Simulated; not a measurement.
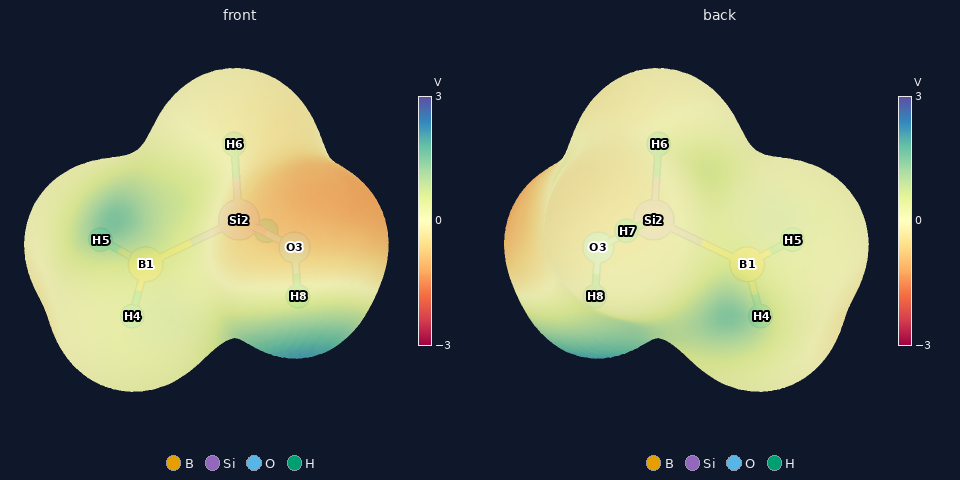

The picture shows: BH5OSi (SMILES B[SiH2]O). The electrostatic potential painted on the density surface at 0.001 e/bohr³, seen from the front and from behind; red is negative and blue positive.

Geometry: PBE0-D4/def2-TZVP.

The calculation used an electronic-structure code, RKS PBE0-D4/def2-TZVPP.

Input

```
crystal:
  periodic: [false, false, false]
  atoms:
    - {symbol: B, position_ang: [-0.931926, 0.607171, -0.805092]}
    - {symbol: Si, position_ang: [0.619727, 0.066430, 0.343604]}
    - {symbol: O, position_ang: [0.419822, -1.306655, 1.245127]}
    - {symbol: H, position_ang: [-1.863189, -0.104347, -1.050525]}
    - {symbol: H, position_ang: [-0.922741, 1.686233, -1.324195]}
    - {symbol: H, position_ang: [0.965216, 1.126496, 1.326429]}
    - {symbol: H, position_ang: [1.776714, -0.067963, -0.600864]}
    - {symbol: H, position_ang: [0.028478, -2.064466, 0.809717]}
basis:
  gaussian: {orbitals: def2-TZVPP}
hamiltonian: {xc: pbe0, dispersion: d4}
output: {orbitals: {seedname: orbitals}}
```

Run with:

```sh
dft run in.yaml --threads 2 --pin off --events-out ev --progress --plain --max-ram 4352MiB
```

Which sites attract a positive test charge, and which a negative one?

Answer. A positive charge is drawn to the negative regions and a negative charge to the positive ones. The most negative region (about −1.2 V, or −28 kcal/mol for a unit charge) lies over O3, the most positive (about +2.1 V, or +48 kcal/mol for a unit charge) over H8. O3 is a likely acceptor of a hydrogen bond.

The PBE0-D4/def2-TZVPP single point behind this (8 atoms in its input) took 2 s (wall time) on 2 threads of Arm Neoverse V2. The host was shared, and the program was a development build.
